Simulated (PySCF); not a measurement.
# B2O3: geometry relaxation

The run: geometry relaxation of B2O3 (boron oxide (B2O3)). Method and program: PBE/6-31G*, RKS (PySCF 2.14.0).

The geometry comes from this level: GFN2-xTB symmetrised. Figures and captions count atoms from 1; the log counts them from 0 in places.

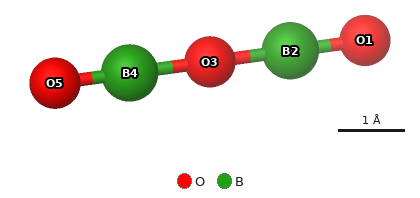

Figure 1. The starting structure (ball-and-stick view, seen at a tilt; atoms are numbered from 1 in the order of the input).

**Input (input.py)**
```python
from pyscf import gto, dft, symm
from pyscf.hessian import thermo
from pyscf.geomopt.geometric_solver import kernel as optimise

mol = gto.M(
    atom='''
O      0.000000     0.000000    -4.687379
B      0.000000     0.000000    -2.430020
O      0.000000     0.000000     0.000000
B      0.000000     0.000000     2.430020
O      0.000000     0.000000     4.687379
''',
    verbose=3,
    unit='bohr',
    basis='6-31g*',
    charge=0,
    max_memory=1860,
    spin=0,
)

myscf = dft.RKS(mol)
myscf.xc = 'pbe'
myscf.grids.level = 4
myscf.conv_tol = 1e-10
converged, mol_eq = optimise(myscf, maxsteps=80)
print('converged:', converged)
print(mol_eq.tostring())

myscf.reset(mol_eq)
mol = mol_eq
myscf.kernel()
etot = myscf.e_tot
print('E = %.10f Eh' % etot)
hess = myscf.Hessian().kernel()
modes = thermo.harmonic_analysis(mol, hess)
thermo.dump_normal_mode(mol, modes)
symm.geom.TOLERANCE = 1e-3  # for the symmetry number
th = thermo.thermo(myscf, modes['freq_au'], 298.15, 101325)
thermo.dump_thermo(mol, th)
```

Machine: 1 thread of Arm Neoverse V2, 24 GiB of memory available, shared host.

Run as:
```bash
OMP_NUM_THREADS=1 python input.py
```

**Output**
```
#|     Arguments passed to driver run_optimizer():      |#
customengine              <pyscf.geomopt.geometric_solver.PySCFEngine object>
maxiter                   80
----------------------------------------------------------
Custom engine selected.
Bonds will be generated from interatomic distances less than 1.20 times sum of covalent radii
15 internal coordinates being used (instead of 15 Cartesians)
Internal coordinate system (atoms numbered from 1):
Distance 1-2
Distance 2-3
Distance 3-4
Distance 4-5
LinearAngleX 1-2-3
LinearAngleY 1-2-3
LinearAngleX 2-3-4
LinearAngleY 2-3-4
LinearAngleX 3-4-5
LinearAngleY 3-4-5
Translation-X 1-5
Translation-Y 1-5
Translation-Z 1-5
Rotation-A 1-5
Rotation-B 1-5
Rotation-C 1-5
<class 'geometric.internal.Distance'> : 4
<class 'geometric.internal.LinearAngle'> : 6
<class 'geometric.internal.TranslationX'> : 1
<class 'geometric.internal.TranslationY'> : 1
<class 'geometric.internal.TranslationZ'> : 1
<class 'geometric.internal.RotationA'> : 1
<class 'geometric.internal.RotationB'> : 1
<class 'geometric.internal.RotationC'> : 1
> ===== Optimization Info: ====
> Job type: Energy minimization
> Maximum number of optimization cycles: 80
> Initial / maximum trust radius (Angstrom): 0.100 / 0.300
> Convergence Criteria:
> Will converge when all 5 criteria are reached:
>  |Delta-E| < 1.00e-06
>  RMS-Grad  < 3.00e-04
>  Max-Grad  < 4.50e-04
>  RMS-Disp  < 1.20e-03
>  Max-Disp  < 1.80e-03
> === End Optimization Info ===

Geometry optimization cycle 1
Cartesian coordinates (Angstrom)
 Atom        New coordinates             dX        dY        dZ
   O   0.000000   0.000000  -2.480454    0.000000  0.000000  0.000000
   B   0.000000   0.000000  -1.285911    0.000000  0.000000  0.000000
   O   0.000000   0.000000   0.000000    0.000000  0.000000  0.000000
   B   0.000000   0.000000   1.285911    0.000000  0.000000  0.000000
   O   0.000000   0.000000   2.480454    0.000000  0.000000  0.000000
converged SCF energy = -275.212292893243
--------------- RKS_Scanner gradients ---------------
         x                y                z
0 O    -0.0000000000     0.0000000000     0.0527117070
1 B     0.0000000000    -0.0000000000    -0.0146212269
2 O    -0.0000000000     0.0000000000    -0.0000000000
3 B    -0.0000000000    -0.0000000000     0.0146212269
4 O    -0.0000000000     0.0000000000    -0.0527117070
----------------------------------------------
cycle 1: E = -275.212292893  dE = -275.212  norm(grad) = 0.0773603
Step    0 : Gradient = 3.460e-02/5.271e-02 (rms/max) Energy = -275.2122928932
Hessian Eigenvalues: 5.00000e-02 5.00000e-02 5.00000e-02 ... 7.12628e-01 1.07614e+00 1.07614e+00

Geometry optimization cycle 2
Cartesian coordinates (Angstrom)
 Atom        New coordinates             dX        dY        dZ
   O   0.000000   0.000000  -2.534659    0.000000  0.000000 -0.054205
   B   0.000000   0.000000  -1.314196    0.000000  0.000000 -0.028285
   O   0.000000  -0.000000   0.000000    0.000000 -0.000000  0.000000
   B   0.000000  -0.000000   1.314196    0.000000 -0.000000  0.028285
   O   0.000000  -0.000000   2.534659    0.000000 -0.000000  0.054205
converged SCF energy = -275.217271640802
--------------- RKS_Scanner gradients ---------------
         x                y                z
0 O    -0.0000000000    -0.0000000000     0.0054868223
1 B    -0.0000000000     0.0000000000    -0.0016147495
2 O     0.0000000000    -0.0000000000    -0.0000000001
3 B    -0.0000000000     0.0000000000     0.0016147497
4 O     0.0000000000     0.0000000000    -0.0054868225
----------------------------------------------
cycle 2: E = -275.217271641  dE = -0.00497875  norm(grad) = 0.00808859
Step    1 : Displace = 3.867e-02/5.421e-02 (rms/max) Trust = 1.000e-01 (=) Grad = 3.617e-03/5.487e-03 (rms/max) E (change) = -275.2172716408 (-4.979e-03) Quality = 1.078
Hessian Eigenvalues: 5.00000e-02 5.00000e-02 5.00000e-02 ... 7.12628e-01 1.01877e+00 1.07614e+00

Geometry optimization cycle 3
Cartesian coordinates (Angstrom)
 Atom        New coordinates             dX        dY        dZ
   O   0.000000   0.000000  -2.540873    0.000000  0.000000 -0.006214
   B   0.000000   0.000000  -1.317402   -0.000000  0.000000 -0.003206
   O   0.000000   0.000000   0.000000   -0.000000  0.000000  0.000000
   B  -0.000000  -0.000000   1.317402   -0.000000  0.000000  0.003206
   O  -0.000000  -0.000000   2.540873   -0.000000 -0.000000  0.006214
converged SCF energy = -275.217330947354
--------------- RKS_Scanner gradients ---------------
         x                y                z
0 O     0.0000000000    -0.0000000000     0.0004945679
1 B    -0.0000000000    -0.0000000000    -0.0001494560
2 O     0.0000000000    -0.0000000000     0.0000000006
3 B    -0.0000000000    -0.0000000000     0.0001494540
4 O     0.0000000000     0.0000000000    -0.0004945664
----------------------------------------------
cycle 3: E = -275.217330947  dE = -5.93066e-05  norm(grad) = 0.000730662
Step    2 : Displace = 4.422e-03/6.214e-03 (rms/max) Trust = 1.414e-01 (+) Grad = 3.268e-04/4.946e-04 (rms/max) E (change) = -275.2173309474 (-5.931e-05) Quality = 1.085
Hessian Eigenvalues: 5.00000e-02 5.00000e-02 5.00000e-02 ... 7.12628e-01 9.82371e-01 1.07614e+00

Geometry optimization cycle 4
Cartesian coordinates (Angstrom)
 Atom        New coordinates             dX        dY        dZ
   O   0.000000   0.000000  -2.541485   -0.000000  0.000000 -0.000612
   B   0.000000   0.000000  -1.317716   -0.000000  0.000000 -0.000314
   O  -0.000000   0.000000  -0.000000   -0.000000  0.000000 -0.000000
   B  -0.000000  -0.000000   1.317716   -0.000000 -0.000000  0.000314
   O  -0.000000  -0.000000   2.541485   -0.000000 -0.000000  0.000612
converged SCF energy = -275.217331427385
--------------- RKS_Scanner gradients ---------------
         x                y                z
0 O     0.0000000000    -0.0000000000     0.0000061143
1 B    -0.0000000000    -0.0000000000    -0.0000036449
2 O    -0.0000000000     0.0000000000     0.0000000010
3 B     0.0000000000    -0.0000000000     0.0000036413
4 O     0.0000000000     0.0000000000    -0.0000061118
----------------------------------------------
cycle 4: E = -275.217331427  dE = -4.80031e-07  norm(grad) = 1.0064e-05
```

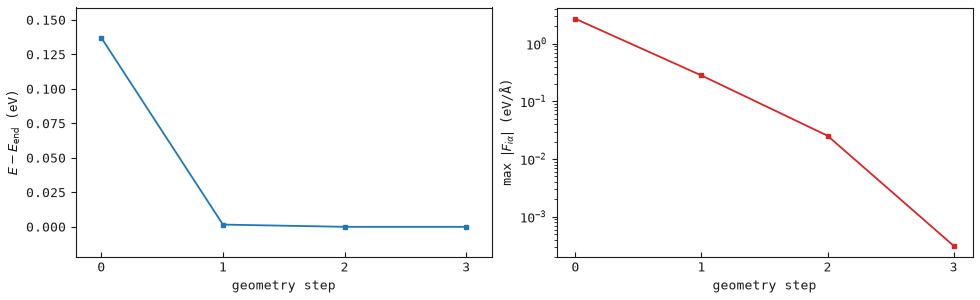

Figure 2. Progress of the relaxation, step by step (steps are counted from 0).

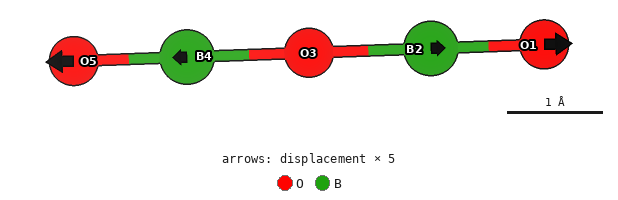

Figure 3. The starting structure with the displacements as black arrows, magnified 5 times (ball-and-stick view, seen at a tilt). The two geometries are laid on each other by the best rigid fit. After 3 geometry steps the energy has fallen by 0.137 eV. Largest force component: 2.7 eV/Å at the start, 0.00031 eV/Å at the end. The largest moves after the best rigid fit, 0.061 Å, are those of O1 and O5. By element the largest moves are O 0.061 Å, B 0.032 Å. Among the contacts that change: B2–O3 1.286 → 1.318 Å, B4–O5 1.195 → 1.224 Å. (Atoms are counted from 1 in the order of the input.)

```
Step    3 : Displace = 4.349e-04/6.118e-04 (rms/max) Trust = 2.000e-01 (+) Grad = 4.501e-06/6.114e-06 (rms/max) E (change) = -275.2173314274 (-4.800e-07) Quality = 0.994
Hessian Eigenvalues: 5.00000e-02 5.00000e-02 5.00000e-02 ... 7.12628e-01 9.82371e-01 1.07614e+00
Converged! =D

converged: True
O           0.00000000        0.00000000       -2.54148474
B           0.00000000        0.00000000       -1.31771575
O          -0.00000000        0.00000000       -0.00000000
B          -0.00000000       -0.00000000        1.31771575
O          -0.00000000       -0.00000000        2.54148474
converged SCF energy = -275.217331427388
E = -275.2173314274 Eh
Mode                                 0                   1                   2
Irrep
Freq [cm^-1]                      -65.9547            -65.9547            430.1309
Reduced mass [au]                  15.9752             15.9752             12.0342
Force const [Dyne/A]               -0.0409             -0.0409              1.3118
Char temp [K]                       0.0000              0.0000            618.8627
Normal mode                   x     y     z       x     y     z       x     y     z
       0   O                 0.00 -0.11 -0.00   -0.11 -0.00 -0.00   -0.02  0.07  0.00
       1   B                -0.00  0.01 -0.00    0.01  0.00 -0.00    0.06 -0.17  0.00
       2   O                -0.00  0.20  0.00    0.20  0.00  0.00   -0.03  0.09  0.00
       3   B                -0.00  0.01  0.00    0.01  0.00  0.00    0.06 -0.17 -0.00
       4   O                 0.00 -0.11 -0.00   -0.11 -0.00  0.00   -0.02  0.07 -0.00
Mode                                 3                   4                   5
Irrep
Freq [cm^-1]                      430.1309            451.5631            451.5631
Reduced mass [au]                  12.0342             11.3772             11.3772
Force const [Dyne/A]                1.3118              1.3669              1.3669
Char temp [K]                     618.8627            649.6988            649.6988
Normal mode                   x     y     z       x     y     z       x     y     z
       0   O                -0.07 -0.02 -0.00   -0.07 -0.01  0.00    0.01 -0.07 -0.00
       1   B                 0.17  0.06  0.00    0.20  0.03  0.00   -0.03  0.20  0.00
       2   O                -0.09 -0.03 -0.00    0.00  0.00 -0.00   -0.00  0.00  0.00
       3   B                 0.17  0.06  0.00   -0.20 -0.03 -0.00    0.03 -0.20  0.00
       4   O                -0.07 -0.02  0.00    0.07  0.01 -0.00   -0.01  0.07  0.00
Mode                                 6                   7                   8
Irrep
Freq [cm^-1]                      666.8803           1301.5019           2088.4265
Reduced mass [au]                  14.3064             15.9627             11.7492
Force const [Dyne/A]                3.7487             15.9311             30.1925
Char temp [K]                     959.4923           1872.5715           3004.7808
Normal mode                   x     y     z       x     y     z       x     y     z
       0   O                 0.00 -0.00  0.15    0.00 -0.00  0.11    0.00  0.00 -0.09
       1   B                -0.00  0.00  0.11   -0.00 -0.00 -0.01   -0.00 -0.00  0.19
       2   O                 0.00 -0.00 -0.00    0.00  0.00 -0.20   -0.00  0.00  0.00
       3   B                 0.00  0.00 -0.11    0.00 -0.00 -0.01    0.00  0.00 -0.19
       4   O                -0.00  0.00 -0.15   -0.00 -0.00  0.11   -0.00 -0.00  0.09
Mode                                 9
Irrep
Freq [cm^-1]                     2142.6105
Reduced mass [au]                  12.0413
Force const [Dyne/A]               32.5695
Char temp [K]                    3082.7395
Normal mode                   x     y     z
       0   O                -0.00 -0.00  0.07
       1   B                 0.00  0.00 -0.18
       2   O                -0.00 -0.00  0.10
       3   B                 0.00  0.00 -0.18
       4   O                -0.00 -0.00  0.07
temperature 298.1500 [K]
pressure 101325.00 [Pa]
Rotational constants [GHz] inf 2.06936 2.06936
Symmetry number 2
Zero-point energy (ZPE) 0.01814 [Eh]   47628.165 [J/mol]
                           tot       elec      trans        rot        vib
Entropy [J/mol/K]       246.166      0.000    161.663     69.126     15.377
Cv [J/mol/K]             48.320      0.000     12.472      8.314     27.534
Cp [J/mol/K]             56.634      0.000     20.786      8.314     27.534
Internal energy [J/mol]                      3718.434   2478.956  50846.712
Internal energy [Eh]   -275.19560  -275.21733
Enthalpy [J/mol]                             6197.391   2478.956  50846.712
Enthalpy [Eh]          -275.19466
Gibbs free energy [J/mol]                  -42002.526 -18130.894  46262.049
Gibbs free energy [Eh] -275.22261
```

**Trajectory as extended XYZ (Å, eV, eV/Å), 4 frames, from step=0 to step=3**
```
5
Properties=species:S:1:pos:R:3:forces:R:3 step=0 energy=-7488.90800
O     0.0000    0.0000   -2.4805    0.0000   0.0000  -2.7105
B     0.0000    0.0000   -1.2859    0.0000   0.0000   0.7519
O     0.0000    0.0000    0.0000    0.0000   0.0000   0.0000
B     0.0000    0.0000    1.2859    0.0000   0.0000  -0.7519
O     0.0000    0.0000    2.4805    0.0000   0.0000   2.7105
5
Properties=species:S:1:pos:R:3:forces:R:3 step=1 energy=-7489.04348
O     0.0000    0.0000   -2.5347    0.0000   0.0000  -0.2821
B     0.0000    0.0000   -1.3142    0.0000   0.0000   0.0830
O     0.0000    0.0000    0.0000    0.0000   0.0000   0.0000
B     0.0000    0.0000    1.3142    0.0000   0.0000  -0.0830
O     0.0000    0.0000    2.5347    0.0000   0.0000   0.2821
5
Properties=species:S:1:pos:R:3:forces:R:3 step=2 energy=-7489.04509
O     0.0000    0.0000   -2.5409    0.0000   0.0000  -0.0254
B     0.0000    0.0000   -1.3174    0.0000   0.0000   0.0077
O     0.0000    0.0000    0.0000    0.0000   0.0000   0.0000
B     0.0000    0.0000    1.3174    0.0000   0.0000  -0.0077
O     0.0000    0.0000    2.5409    0.0000   0.0000   0.0254
5
Properties=species:S:1:pos:R:3:forces:R:3 step=3 energy=-7489.04511
O     0.0000    0.0000   -2.5415    0.0000   0.0000  -0.0003
B     0.0000    0.0000   -1.3177    0.0000   0.0000   0.0002
O     0.0000    0.0000    0.0000    0.0000   0.0000   0.0000
B     0.0000    0.0000    1.3177    0.0000   0.0000  -0.0002
O     0.0000    0.0000    2.5415    0.0000   0.0000   0.0003
```

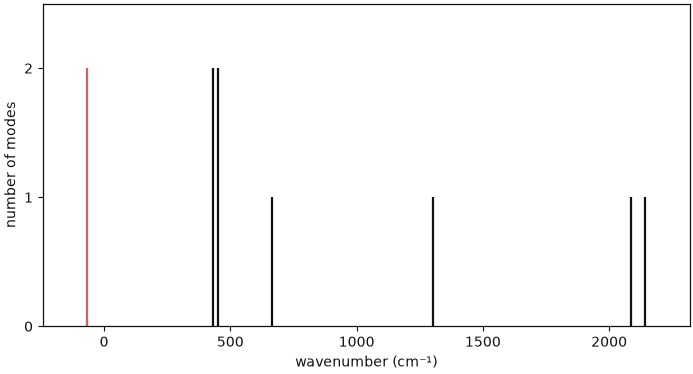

Figure 4. Harmonic vibrational wavenumbers from the force constants; neighbouring modes closer than 10 cm⁻¹ are counted in one stick, and imaginary ones are drawn at negative wavenumbers. 10 modes from 66i to 2143 cm⁻¹, 2 imaginary beyond 8i (66i, 66i cm⁻¹): not a minimum.

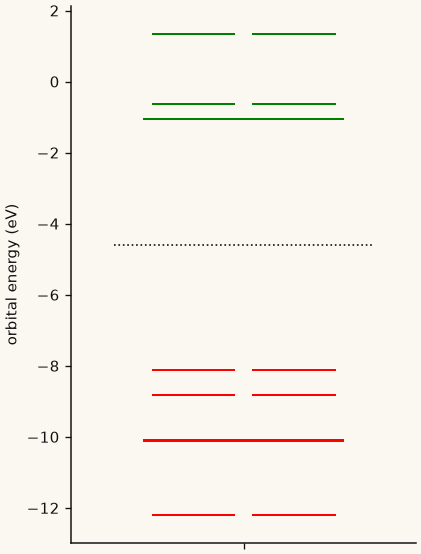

Figure 5. Orbital energies near the frontier; the dotted line parts filled from empty levels, and levels within 0.02 eV of each other stand side by side. Highest filled −8.13 eV, lowest empty −1.06 eV, 7.07 eV apart.

**Results in brief**

| quantity | value |
| --- | --- |
| outcome | converged |
| total energy | −275.217331 hartree |
| basis functions | 70 |
| HOMO | −8.13 eV |
| LUMO | −1.06 eV |
| zero-point energy | 0.018141 hartree |
| dipole moment | 0.00 D |
| wavenumbers, lowest and highest | 66i and 2143 cm⁻¹ |
| wall time | 1.9 min |
| peak memory | 1 GiB |
